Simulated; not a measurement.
**Run report: Ti, single-point calculation**

The run: single-point calculation of Ti (Fm-3m, 1 atom in the cell). Method and program: DFT, PBEsol, PAW with the program's default frozen-core files, scalar-relativistic, no spin polarisation.

It belongs to a series of runs on one base structure; here: volume scaled by 0.995, to set the pressure. Figures and captions count atoms from 1; the log counts them from 0 in places.

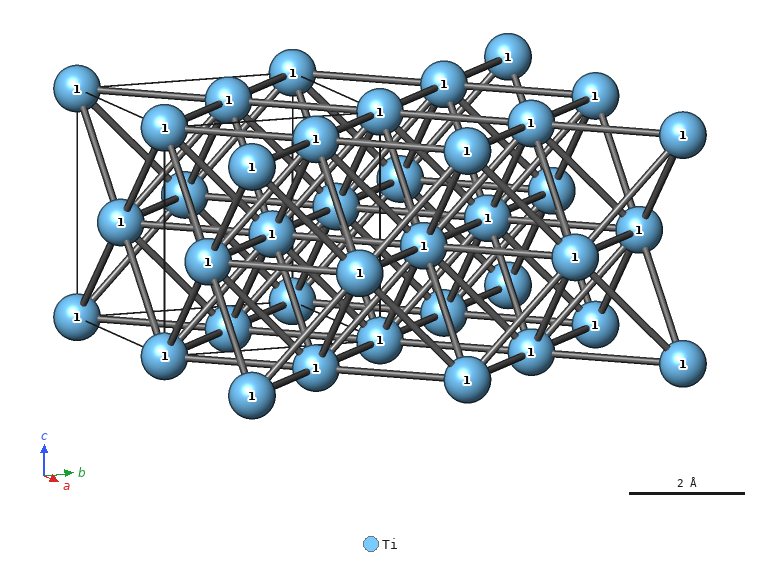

The input geometry (ball-and-stick view of the cell 4 times as large as that of the calculation, set on its symmetry axes, repeated 2 × 2 × 1, seen slightly off an axis; atoms are numbered from 1 in the order of the input). An atom can appear more than once, as a periodic image.

Key numbers

- outcome: converged
- space group (tolerance 0.01 Å): Fm-3m (225)
- electrons treated: 12
- free energy: −2473.8575 eV
- Fermi energy: 13.844 eV
- pressure: 0.59 GPa
- largest force (length of the vector): under 0.001 eV/Å
- hardware: 1 thread of Arm Neoverse V2, 112 GiB of memory available, shared host
- wall time: 1.9 s
- peak memory: 0.28 GiB

Input file
```yaml
crystal:
  lattice:
    - [0.0, 2.025513879, 2.025513879]
    - [2.025513879, 0.0, 2.025513879]
    - [2.025513879, 2.025513879, 0.0]
  atoms:
    - { symbol: Ti, position: [0.0, 0.0, 0.0] }
kpoints:
  mp_grid: { grid: [16, 16, 16] }
scf:
  occupations: { method: fermi_dirac, width: 0.08 }
hamiltonian:
  xc: pbesol
  pseudopotentials: { kind: paw }
output:
  forces: true
  stress: true
  eigenvalues: true
  write_density: true
  write_potential: true
  elf: true
  volumetric_format: npy
```

Command:
```bash
dft run input.yaml --threads 1 --pin off --max-ram 3584MiB --backend cpu --events-out ev --progress --plain --runs-dir out
```

Output
```
Engine: dft, aarch64-unknown-linux-gnu
Pseudopotentials: kind: paw
Pseudopotential: Ti, paw, valence charge 12, recommended cutoff 420 eV (normal), Ti.paw
Functional definition: PBEsol
  exchange = pbesol_x
  correlation = pbesol_c
Crystal: 1 atoms, lattice volume = 16.620 Å³
Basis set: ecut = 420 eV, 331 PW (Γ), exchange–correlation on 40×40×40 points (8 copies of the dense FFT grid, shifted against one another)
Bands: 10, of which v1, the nominal top of the filled ones, is band 6 counted from 1 (5 counted from 0)
Symmetry: 48 space group operations
Space group: Fm-3m (ITA 225), of the structure as read, at distance tolerance 2.6e-5 Å
k-points: 145 of 4096
Non-local potential: Ti, projectors of the file, l = 0: 3, l = 1: 2, l = 2: 3, l = 3: 1
PAW form: soft (Blöchl's): semilocal exchange-correlation on the pseudo side does not see the compensation charge
PAW frozen core: Ti, regenerated for the run's functional, and the local potential with it (the file was generated under x = pbe(κ = 0.804, μ = 0.2195149727645171), c = pbe(β = 0.06672455060314922))
PAW one-centre angular grid: Ti, 590 points (default); XC on 64 Gauss nodes
Initial density: superposition of atomic densities (neutral atoms: chi_scale 0, normalization atom), corrected by the library's trained network
Initial wavefunctions: pseudopotential atomic-orbital guess
Functional: x = pbesol(κ = 0.804, μ = 0.12345679012345678), c = pbesol(β = 0.046)
SCF iter   1: F=—  HF=-2473.859345 eV  |F-HF|=—  |Δ(HF+E_count)|=         —  Δρ=6.71e-3  dr2=5.35e-3  ethr=1.77e-3  ⟨swp⟩=4.3  Hψ=7585  notcnv=0
preconditioner: auto → none  [metal: Δε(μ)=0.028 eV  Ē_g=4.348 eV  σ=0.080 eV  W_gap=0.09  n_scr=0 (ndim 8)  ℏωp=18.2 eV  f_vac=0.000  D(μ)=1.68/eV (n_scr^D=14)]
SCF iter   2: F=—  HF=-2473.857601 eV  |F-HF|=—  |Δ(HF+E_count)|=   1.74e-3  Δρ=2.10e-3  dr2=4.05e-4  ethr=4.46e-5  ⟨swp⟩=3.0  Hψ=3983  notcnv=0
SCF iter   3: F=—  HF=-2473.857509 eV  |F-HF|=—  |Δ(HF+E_count)|=   9.16e-5  Δρ=1.04e-3  dr2=4.35e-5  ethr=3.38e-6  ⟨swp⟩=2.9  Hψ=2460  notcnv=0
SCF iter   4: F=—  HF=-2473.857530 eV  |F-HF|=—  |Δ(HF+E_count)|=   2.11e-5  Δρ=8.95e-5  dr2=4.25e-7  ethr=3.63e-7  ⟨swp⟩=1.0  Hψ=1450  notcnv=0
iter 5 did not close the SCF: its close was put off for the readings that it lacked (scf_convergence_deferred on its scf_iter line)
SCF iter   5: F=-2473.857530 eV  HF=-2473.857530 eV  |F-HF|=1.47e-9  |Δ(HF+E_count)|=   1.23e-7  Δρ=5.68e-6  dr2=3.51e-9  ethr=3.54e-9  ⟨swp⟩=1.9  Hψ=1647  notcnv=0
SCF iter   6: F=-2473.857530 eV  HF=-2473.857530 eV  |F-HF|=5.91e-12  |Δ(HF+E_count)|=  2.20e-10  Δρ=3.28e-7  dr2=4.17e-12  ethr=2.93e-11  ⟨swp⟩=3.8  Hψ=6369  notcnv=0
SCF 1 converged in 6 iterations: F = -2473.857530 eV  dr2 = 4.17e-12
  greatest PAW one-centre occupation: 0.999 electrons in one spin orbital (limit 2), on the Ti atom at site 0 (counted from 0), in its partial waves of l = 0
SCF converged after 6 iterations
Free energy (F): -2473.857530 eV
Harris-Foulkes:  -2473.857530 eV  (|F-HF|=5.91e-12)
Internal energy: -2473.822388 eV  (E = F + TS)
E sigma→0 (E₀):  -2473.839959 eV
Entropy (-TS):   -0.035142 eV (-35.142 meV/atom)
Fermi energy:    13.844138 eV
--- Per-component energies (eV) ---
  E_band       = -148.396081
  E_kinetic    = 273.398395
  E_local      = -789.059114  (includes V_loc(G=0)·N_el)
  E_nonlocal   = 9.538793
  E_hartree    = 325.193567
  E_xc         = -96.970779
  E_vxc        = -121.867333  (∫ρ·V_xc dr)
  E_paw        = -1022.664720  (= ΣΔE_a)
  E_vpaw       = -170.794059  (= ΣTr[D̂ρ^β])
  E_aug_tail   = 0.000109  (compensation charges beyond the density's cutoff)
  E_ewald      = -1173.398024
  E_core_change = 0.139384  (= ΣΔE_core)
  E_smearing   = -0.035142  (= −TS)
  E_closure    = -0.000000  (closes the sum)
  Σ components = -2473.857530   (vs F -2473.857530, Δ=0.00e0)
--- Forces (eV/Å), atoms counted from 1 ---
  atom   1  Ti    -0.00000000     0.00000000     0.00000000
  max |Σ_I F_I| component: 6.57e-32 eV/Å
--- Stress (GPa, compression-positive) ---
        0.591628       0.000000      -0.000000
        0.000000       0.591628      -0.000000
       -0.000000      -0.000000       0.591628
  P = ⅓ Tr σ = 0.5916 GPa (5.916 kbar)
--- Band table (eV; the first three rows and the last of 145) ---
  k-point 0: bands = ["-42.5121", "-18.4280", "-18.4280", "-18.4280", "7.6707", "14.7530", "14.7530", "14.7530", "16.4859", "16.4859"]
  k-point 1: bands = ["-42.5065", "-18.4592", "-18.4319", "-18.4319", "7.8026", "14.6692", "14.8019", "14.8019", "16.4535", "16.4535"]
  k-point 2: bands = ["-42.4904", "-18.5475", "-18.4428", "-18.4428", "8.1858", "14.4469", "14.9231", "14.9231", "16.3882", "16.3882"]
  k-point 144: bands = ["-42.3125", "-18.9348", "-18.9348", "-18.7152", "12.2107", "13.4488", "13.4488", "16.0779", "17.9562", "22.6289"]
```

File v_z.tsv
```
# z_ang	v_es[eV]	v_tot[eV]
# format = dft-planar-average/11
# xc	pbesol
# density_cutoff_ev	1680
# datasets	Ti=:simpson_from_first_knot:soft:shift=-797321
# lattice	0.000000000	2.025513879	2.025513879
# lattice	2.025513879	0.000000000	2.025513879
# lattice	2.025513879	2.025513879	0.000000000
# sites	1
# site	22	0.000000000	0.000000000	0.000000000
0.000000	4.395122e-1	-1.294063e1
0.143225	6.914351e-1	-1.260143e1
0.286451	1.446119e0	-1.158184e1
0.429676	2.697944e0	-9.899056e0
0.572902	4.413539e0	-7.617203e0
0.716127	6.486047e0	-4.891943e0
0.859353	8.709010e0	-2.018547e0
1.002578	1.079161e1	6.051570e-1
1.145804	1.239450e1	2.548381e0
1.289029	1.328241e1	3.558386e0
1.432255	1.353657e1	3.824802e0
1.575480	1.328241e1	3.558386e0
1.718706	1.239450e1	2.548381e0
1.861931	1.079161e1	6.051570e-1
2.005156	8.709010e0	-2.018547e0
2.148382	6.486047e0	-4.891943e0
2.291607	4.413539e0	-7.617203e0
2.434833	2.697944e0	-9.899056e0
2.578058	1.446119e0	-1.158184e1
2.721284	6.914351e-1	-1.260143e1
```

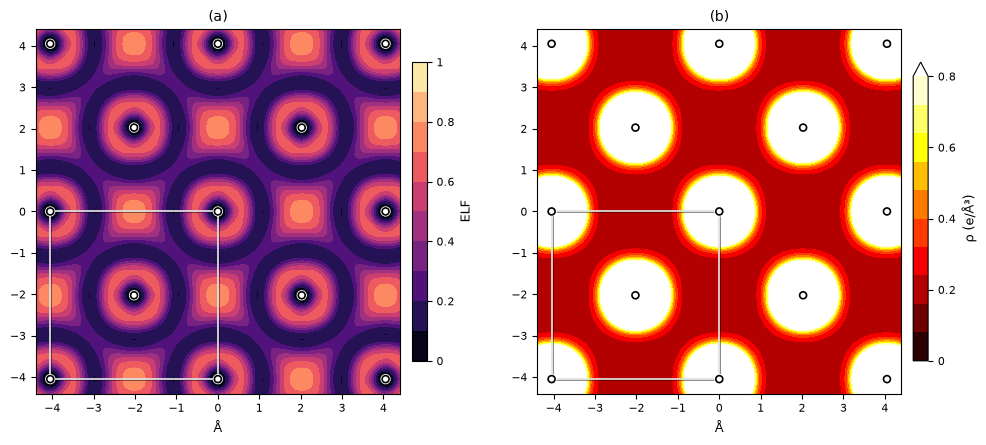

(a) electron localisation function; (b) valence pseudo-density on the (010) plane of the conventional cell. Circles mark the nuclei in the plane (Ti). Atoms in the plane: Ti. Ti–Ti (2.86 Å): ρ at the midpoint is about 0.2 e/Å³; the ELF is about 0.20 at the midpoint; no localised pair between them. Away from the nuclei the density in this plane falls to 0.17 e/Å³ at its lowest.  The strong features right at Ti lie inside the PAW spheres (semicore, d or f shells) and say nothing about bonding. The fields are those of the smooth PAW valence density.

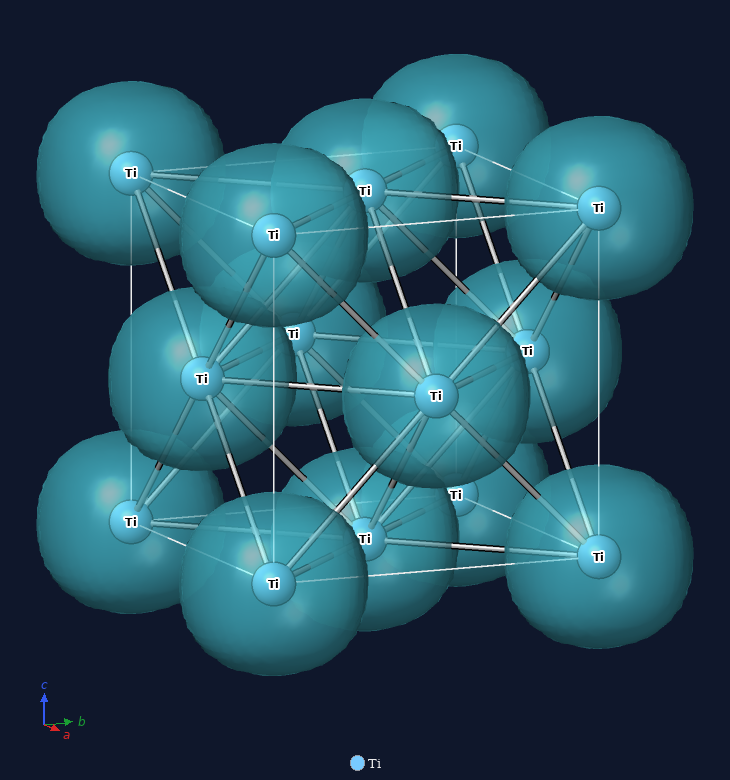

Isosurface of the valence pseudo-density at 0.3 e/Å³ (cyan), seen slightly off an axis. Sticks mark near contacts. The outline is the cell set on symmetry axes. At this value the density breaks into separate islands; it holds about 80 % of the electrons treated as valence (semicore included). It is pinched off along the Ti–Ti (2.86 Å) contacts. On the grid the lowest density along these lines, outside the cores, is 0.2 e/Å³ (Ti–Ti, 2.86 Å).

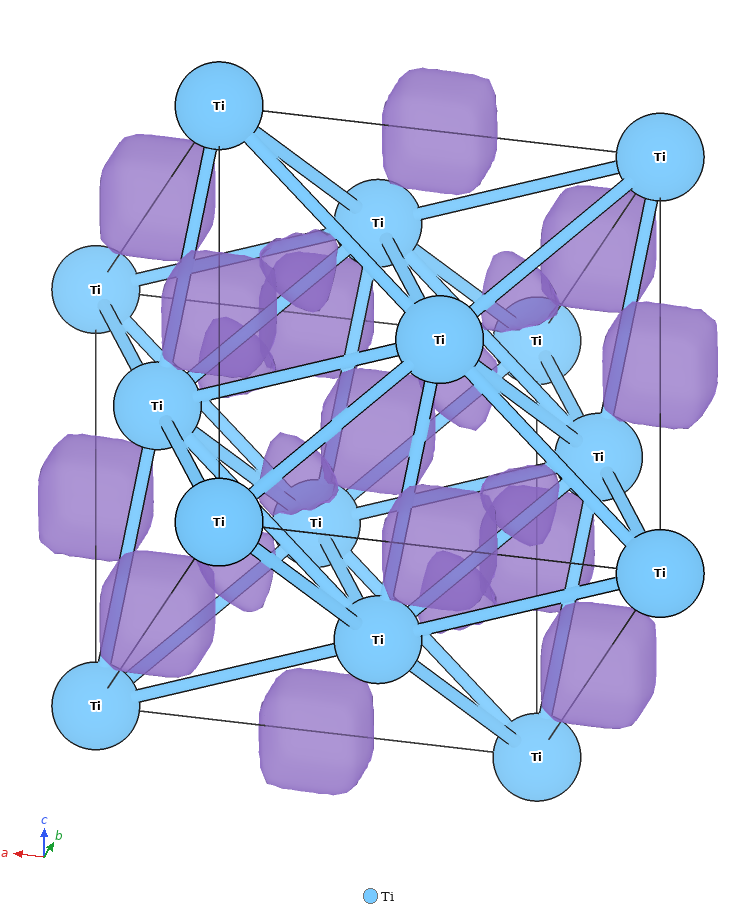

Isosurface of the electron localisation function at 0.55 (purple), seen at an oblique angle. Core shells and regions of very low density are left out. Sticks mark near contacts. The outline is the cell set on symmetry axes. Profiles from the grid: Ti–Ti (2.86 Å): the ELF is about 0.20 at the midpoint (no localised pair between them).
